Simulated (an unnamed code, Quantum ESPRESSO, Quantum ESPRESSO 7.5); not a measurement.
**Complex bands of SrHfO3, cubic perovskite type, lattice constant set to 4.077 Å**

Aim: how fast states decay in the gap of SrHfO3, cubic perovskite type, lattice constant set to 4.077 Å.

Method: plane-wave DFT, LDA, JTH PAW pseudopotentials (cross-check by the unnamed code with PAW datasets), in Quantum ESPRESSO 7.5.

The structure was built from a prototype and need not be the compound's stable phase.

### Step 1. The structure

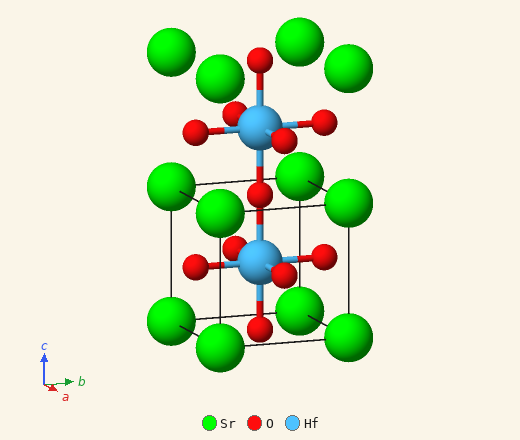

The starting structure, seen from the side, with the c axis up (strontium green, oxygen red, hafnium blue). 1×1×2 cells are drawn. Some periodic images of atoms are drawn too.

### Step 2. Self-consistent run

pwcond needs a cell whose third axis lies along the current and stands perpendicular to the other two.

Contents of scf.in:

```
&control
  prefix = 'scf'
  outdir = './out'
  pseudo_dir = './pseudo'
  calculation = 'scf'
  tprnfor = .true.
/
&system
  ibrav = 0
  nat = 5
  ntyp = 3
  ecutwfc = 45
  ecutrho = 360
  occupations = 'fixed'
  nbnd = 24
/
&electrons
  conv_thr = 1e-09
  mixing_beta = 0.6
  electron_maxstep = 120
/
ATOMIC_SPECIES
  Sr  87.6200  Sr.LDA_PW-JTH.UPF
  O   15.9990  O.LDA_PW-JTH.UPF
  Hf  178.4900  Hf.LDA_PW-JTH.UPF
CELL_PARAMETERS angstrom
  4.07700000000000 0.00000000000000 0.00000000000000
  0.00000000000000 4.07700000000000 0.00000000000000
  0.00000000000000 0.00000000000000 4.07700000000000
ATOMIC_POSITIONS crystal
  Sr  0.000000000000 0.000000000000 0.000000000000
  O   0.500000000000 0.500000000000 0.000000000000
  Hf  0.500000000000 0.500000000000 0.500000000000
  O   0.500000000000 0.000000000000 0.500000000000
  O   0.000000000000 0.500000000000 0.500000000000
K_POINTS automatic
  6 6 6 0 0 0
```

Run with:

```console
$ OMP_NUM_THREADS=1 mpirun -n 2 pw.x -nk 2 -in scf.in > scf.out
```

What it wrote:

```text
Program PWSCF v.7.5 starts
[citation notice left out]

     Parallel version (MPI & OpenMP), running on       2 processor cores
     Number of MPI processes:                 2
     Threads/MPI process:                     1

     MPI processes distributed on     1 nodes
[...]
Current dimensions of program PWSCF are:
     Max number of different atomic species (ntypx) = 10
     Max number of k-points (npk) =  40000
     Max angular momentum in pseudopotentials (lmaxx) =  4
     file Sr.LDA_PW-JTH.UPF: wavefunction(s)  5S 0P 4D 0D renormalized
     file O.LDA_PW-JTH.UPF: wavefunction(s)  0S 2P 0P renormalized
     file Hf.LDA_PW-JTH.UPF: wavefunction(s)  5S 5P 6P 5D 0D renormalized
     Message from routine setup:
     using ibrav=0 with symmetry is DISCOURAGED, use correct ibrav instead

     K-points division:     npool     =       2
     Subspace diagonalization in iterative solution of the eigenvalue problem:
     a serial algorithm will be used

     G-vector sticks info
     --------------------
     sticks:   dense  smooth     PW     G-vecs:    dense   smooth      PW
     Sum        1701     853    261                52635    18805    3119

     Using Slab Decomposition

     bravais-lattice index     =            0
     lattice parameter (alat)  =       7.7044  a.u.
     unit-cell volume          =     457.3185 (a.u.)^3
     number of atoms/cell      =            5
     number of atomic types    =            3
     number of electrons       =        40.00
     number of Kohn-Sham states=           24
     kinetic-energy cutoff     =      45.0000  Ry
     charge density cutoff     =     360.0000  Ry
     scf convergence threshold =      1.0E-09
     mixing beta               =       0.6000
     number of iterations used =            8  plain     mixing
     Exchange-correlation= SLA PW NOGX NOGC
                           (   1   4   0   0   0   0   0)

     celldm(1)=   7.704413  celldm(2)=   0.000000  celldm(3)=   0.000000
     celldm(4)=   0.000000  celldm(5)=   0.000000  celldm(6)=   0.000000

     crystal axes: (cart. coord. in units of alat)
               a(1) = (   1.000000   0.000000   0.000000 )
               a(2) = (   0.000000   1.000000   0.000000 )
               a(3) = (   0.000000   0.000000   1.000000 )

     reciprocal axes: (cart. coord. in units 2 pi/alat)
               b(1) = (  1.000000  0.000000  0.000000 )
               b(2) = (  0.000000  1.000000  0.000000 )
               b(3) = (  0.000000  0.000000  1.000000 )

     PseudoPot. # 1 for Sr read from file:
     ./pseudo/Sr.LDA_PW-JTH.UPF
     Pseudo is Projector augmented-wave + core cor, Zval = 10.0
     Generated using ATOMPAW code
     Shape of augmentation charge: SINC**2
     Using radial grid of 1068 points,  6 beta functions with:
                l(1) =   0
                l(2) =   0
                l(3) =   1
                l(4) =   1
                l(5) =   2
                l(6) =   2
     Q(r) pseudized with 0 coefficients

     PseudoPot. # 2 for O  read from file:
     ./pseudo/O.LDA_PW-JTH.UPF
     Pseudo is Projector augmented-wave + core cor, Zval =  6.0
     Generated using ATOMPAW code
     Shape of augmentation charge: SINC**2
     Using radial grid of  943 points,  4 beta functions with:
                l(1) =   0
                l(2) =   0
                l(3) =   1
                l(4) =   1
     Q(r) pseudized with 0 coefficients

     PseudoPot. # 3 for Hf read from file:
     ./pseudo/Hf.LDA_PW-JTH.UPF
     Pseudo is Projector augmented-wave + core cor, Zval = 12.0
     Generated using ATOMPAW code
     Shape of augmentation charge: SINC**2
     Using radial grid of 1119 points,  6 beta functions with:
                l(1) =   0
                l(2) =   0
                l(3) =   1
                l(4) =   1
                l(5) =   2
                l(6) =   2
     Q(r) pseudized with 0 coefficients

     atomic species   valence    mass     pseudopotential
     Sr               10.00    87.62000     Sr( 1.00)
     O                 6.00    15.99900     O ( 1.00)
     Hf               12.00   178.49000     Hf( 1.00)

     48 Sym. Ops., with inversion, found

   Cartesian axes

     site n.     atom                  positions (alat units)
         1        Sr     tau(   1) = (   0.0000000   0.0000000   0.0000000  )
         2        O      tau(   2) = (   0.5000000   0.5000000   0.0000000  )
         3        Hf     tau(   3) = (   0.5000000   0.5000000   0.5000000  )
         4        O      tau(   4) = (   0.5000000   0.0000000   0.5000000  )
         5        O      tau(   5) = (   0.0000000   0.5000000   0.5000000  )

     number of k points=    20
                       cart. coord. in units 2pi/alat
        k(    1) = (   0.0000000   0.0000000   0.0000000), wk =   0.0092593
        k(    2) = (   0.0000000   0.0000000   0.1666667), wk =   0.0555556
        k(    3) = (   0.0000000   0.0000000   0.3333333), wk =   0.0555556
        k(    4) = (   0.0000000   0.0000000  -0.5000000), wk =   0.0277778
        k(    5) = (   0.0000000   0.1666667   0.1666667), wk =   0.1111111
        k(    6) = (   0.0000000   0.1666667   0.3333333), wk =   0.2222222
        k(    7) = (   0.0000000   0.1666667  -0.5000000), wk =   0.1111111
        k(    8) = (   0.0000000   0.3333333   0.3333333), wk =   0.1111111
        k(    9) = (   0.0000000   0.3333333  -0.5000000), wk =   0.1111111
        k(   10) = (   0.0000000  -0.5000000  -0.5000000), wk =   0.0277778
[...]
k(   20) = (  -0.5000000  -0.5000000  -0.5000000), wk =   0.0092593

     Dense  grid:    52635 G-vectors     FFT dimensions: (  48,  48,  48)

     Smooth grid:    18805 G-vectors     FFT dimensions: (  36,  36,  36)

     Estimated max dynamical RAM per process >     126.44 MB

     Estimated total dynamical RAM >     240.03 MB

     Check: negative core charge=   -0.000003

     Initial potential from superposition of free atoms

     starting charge      39.9741, renormalised to      40.0000
     Starting wfcs are   60 randomized atomic wfcs
     Checking if some PAW data can be deallocated...

     total cpu time spent up to now is        1.8 secs

     per-process dynamical memory:    51.4 Mb

     Self-consistent Calculation

     iteration #  1     ecut=    45.00 Ry     beta= 0.60
     Davidson diagonalization with overlap
     ethr =  1.00E-02,  avg # of iterations =  2.0

     total cpu time spent up to now is        2.4 secs

     total energy              =   -1053.32617792 Ry
     estimated scf accuracy    <       1.59856974 Ry

     iteration #  2     ecut=    45.00 Ry     beta= 0.60
[...]
total energy              =   -1053.75060668 Ry
     estimated scf accuracy    <       1.58779600 Ry

     iteration #  3     ecut=    45.00 Ry     beta= 0.60
[...]
total energy              =   -1054.04859361 Ry
     estimated scf accuracy    <       0.01120588 Ry

     iteration #  4     ecut=    45.00 Ry     beta= 0.60
[...]
total energy              =   -1054.05350628 Ry
     estimated scf accuracy    <       0.00820372 Ry

     iteration #  5     ecut=    45.00 Ry     beta= 0.60
[...]
total energy              =   -1054.05531501 Ry
     estimated scf accuracy    <       0.00006331 Ry

     iteration #  6     ecut=    45.00 Ry     beta= 0.60
[...]
total energy              =   -1054.05535023 Ry
     estimated scf accuracy    <       0.00000634 Ry

     iteration #  7     ecut=    45.00 Ry     beta= 0.60
[...]
total energy              =   -1054.05535098 Ry
     estimated scf accuracy    <       0.00000060 Ry

     iteration #  8     ecut=    45.00 Ry     beta= 0.60
[...]
total energy              =   -1054.05535116 Ry
     estimated scf accuracy    <       0.00000110 Ry

     iteration #  9     ecut=    45.00 Ry     beta= 0.60
[...]
total energy              =   -1054.05535135 Ry
     estimated scf accuracy    <       0.00000001 Ry

     iteration # 10     ecut=    45.00 Ry     beta= 0.60
[...]
total energy              =   -1054.05535135 Ry
     estimated scf accuracy    <       0.00000003 Ry

     iteration # 11     ecut=    45.00 Ry     beta= 0.60
[...]
End of self-consistent calculation

          k = 0.0000 0.0000 0.0000 (  2325 PWs)   bands (ev):

   -50.0725 -23.5938 -18.9611 -18.9611 -18.9611  -7.3519  -6.6200  -6.6200
    -5.5898  -5.5898  -5.5898   7.3933   7.3933   7.3933   8.3527   8.3527
     8.3527   9.1601   9.1601   9.1601  13.0641  13.0641  13.0641  14.0789

          k = 0.0000 0.0000 0.1667 (  2325 PWs)   bands (ev):

   -50.0722 -23.5913 -19.0049 -18.9596 -18.9596  -7.3715  -6.6126  -6.4866
    -5.5843  -5.5843  -5.4304   7.0022   7.3393   7.3393   8.0728   8.0728
     8.1511   8.3234   9.0797   9.0797  13.1858  13.7497  13.7497  14.7684

          k = 0.0000 0.0000 0.3333 (  2316 PWs)   bands (ev):

   -50.0717 -23.5863 -19.0901 -18.9565 -18.9565  -7.5199  -6.5979  -5.9949
    -5.5733  -5.5733  -5.1782   5.8774   7.2447   7.2447   7.3732   7.5818
     7.5818   7.7983   8.9932   8.9932  13.4746  15.1672  15.1672  15.4651

          k = 0.0000 0.0000-0.5000 (  2360 PWs)   bands (ev):

   -50.0714 -23.5838 -19.1317 -18.9551 -18.9551  -7.6034  -6.5905  -5.6855
    -5.5678  -5.5678  -5.0745   5.2070   7.1007   7.2385   7.2385   7.3287
     7.3287   7.6408   8.9641   8.9641  13.6541  15.9310  16.0730  16.0730

          k = 0.0000 0.1667 0.1667 (  2335 PWs)   bands (ev):

   -50.0719 -23.5886 -19.0048 -19.0028 -18.9581  -7.3171  -6.5261  -6.5079
    -5.5780  -5.4792  -5.3828   6.7047   7.1768   7.2760   7.4856   7.8496
     8.1902   8.3301   8.6156   8.9622  13.8197  13.8917  14.0780  15.1304

          k = 0.0000 0.1667 0.3333 (  2322 PWs)   bands (ev):

   -50.0714 -23.5832 -19.0898 -19.0015 -18.9551  -7.3709  -6.5065  -6.1699
    -5.5652  -5.3800  -5.1922   5.8434   6.4088   7.1432   7.1585   7.4273
     7.6747   8.2912   8.5292   8.8382  14.1106  15.0701  15.2299  15.8875

[...]
highest occupied, lowest unoccupied level (ev):     9.4120   13.0641

!    total energy              =   -1054.05535136 Ry
     total all-electron energy =     -1054.055351 Ry
     estimated scf accuracy    <          3.6E-10 Ry

     The total energy is the sum of the following terms:
     one-electron contribution =     -53.72189763 Ry
     hartree contribution      =      50.71444427 Ry
     xc contribution           =     -59.81438624 Ry
     ewald contribution        =    -203.54158325 Ry
     one-center paw contrib.   =    -787.69192851 Ry

     convergence has been achieved in  11 iterations

     Forces acting on atoms (cartesian axes, Ry/au):

     atom    1 type  1   force =     0.00000000    0.00000000    0.00000000
     atom    2 type  2   force =     0.00000000    0.00000000    0.00000000
     atom    3 type  3   force =     0.00000000    0.00000000    0.00000000
     atom    4 type  2   force =     0.00000000    0.00000000    0.00000000
     atom    5 type  2   force =     0.00000000    0.00000000    0.00000000

     Total force =     0.000000     Total SCF correction =     0.000000

[...]
=------------------------------------------------------------------------------=
   JOB DONE.
=------------------------------------------------------------------------------=
```

The job ended after 10 s (2 MPI ranks of AMD EPYC 9R45, shared host; peak memory 0.36 GiB).

Read from the output:

```
free energy                          : -14341.1536 eV
valence top, on the run's zero       : 9.412 eV
conduction bottom, on the run's zero : 13.06 eV
gap by band count                    : 3.652 eV
```

The program's own clock; routines nest. Time by routine:

| routine | wall time (s) | calls |
| --- | --- | --- |
| PWSCF | 9.34 | 1 |
| electrons | 7.3 | 1 |
| c_bands | 3.53 | 11 |
| cegterg | 3.09 | 110 |
| h_psi | 2.47 | 507 |
| fftw | 2.08 | 18476 |
| vloc_psi | 2.04 | 507 |
| sum_band | 1.9 | 11 |
| init_run | 1.65 | 1 |
| newd | 1.48 | 12 |
| hinit0 | 0.7 | 1 |
| wfcinit | 0.47 | 1 |
| PAW_pot | 0.47 | 12 |
| fft | 0.38 | 74 |

The run needed 11 iterations to bring the estimated error under 1e-09 Ry.

(Continued in part 2 of 4.)

[Logs are printed without paths, hosts, clocks, repeated set-up lines and the standing remarks that a program may print on its own settings, such as how far it seeks lower states.]

[Hosts, paths, dates, database ids (printed as entryN), source tags and the programs' standing remarks are cut or masked in the printed files.]

[Maps of the electrostatic potential energy from the unnamed code leave out the sawtooth potential of an applied field or a dipole correction, so their vacuum need not be flat; planar profiles and work functions include it.]
